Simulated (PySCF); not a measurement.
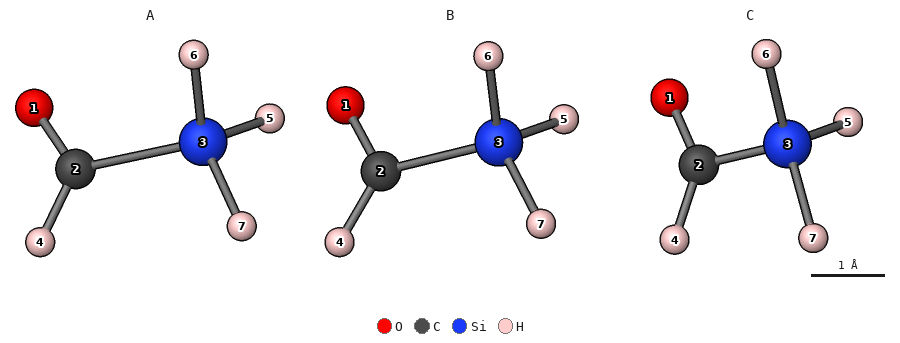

3 geometries from one relaxation of CH4OSi, in shuffled order. A ball-and-stick model, seen at a tilt.

It is one of the separated reactants of a reaction.

Method: RKS PBE-D4/def2-SVP, density fitting (PySCF). 

Q: Order the frames from highest to lowest energy.

A: C, B, A. They are steps 0, 4, 13, at +758.7 kJ/mol, +19.5 kJ/mol relative to the last. After 13 geometry steps the energy has fallen by 758.7 kJ/mol. The atom that moves furthest after the best rigid fit is O1 (0.54 Å). Largest moves by element: O 0.54 Å, H 0.53 Å, C 0.36 Å, Si 0.24 Å. Among the contacts that change: O1–Si3 2.085 → 2.769 Å, C2–Si3 1.357 → 1.952 Å, Si3–H5 1.562 → 1.503 Å, Si3–H7 1.540 → 1.505 Å. Among the angles between lasting bonds that change: O1–C2–H4 138.4° → 120.4°, O1–C2–Si3 109.8° → 120.0°, C2–Si3–H7 102.2° → 111.8°. Cost: 75 s on 2 threads of Intel Xeon Platinum 8488C, on a shared host.
